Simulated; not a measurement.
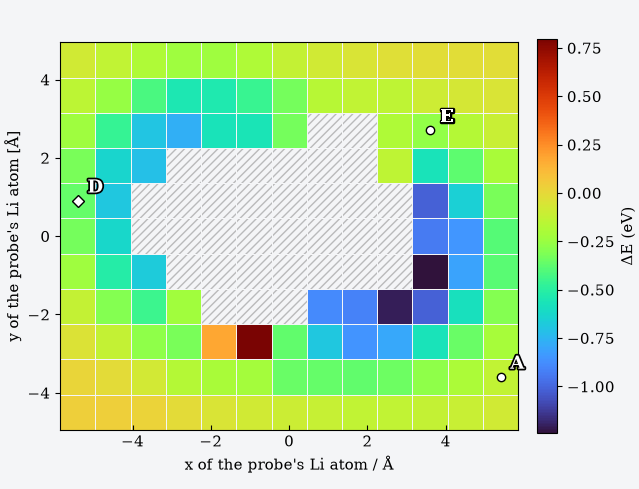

C₃H₃FS (SMILES FC=C1CS1) with the probe Li+. The probe is moved over the molecule's main plane. Coordinates scanned: (1) x of the probe's Li atom; (2) y of the probe's Li atom. Nothing is relaxed (molecule and probe rigid). The scan uses a 13 × 11 grid. At 34 points there is no value (left out of the scan, as a rule where atoms come close). All energies are given in eV relative to molecule and probe far apart, each relaxed in its own basis (no counterpoise correction). Energies and slopes of some neighbouring points disagree (a jump in structure or state, or too coarse a mesh). Method: RKS B3LYP-D4/def2-SVP.

Drawn: one coloured cell a grid point, hatched blanks where no value was computed, lettered points.

Question: Rank the lettered points by energy, lowest first.

Answer: D (−0.36 eV), E (−0.27 eV), A (−0.13 eV).

Cost: the run behind this (9 atoms in its input) took 8.3 min of wall time on one thread of Arm Neoverse V2. The host was shared, so the time is rough. The program was a development build.
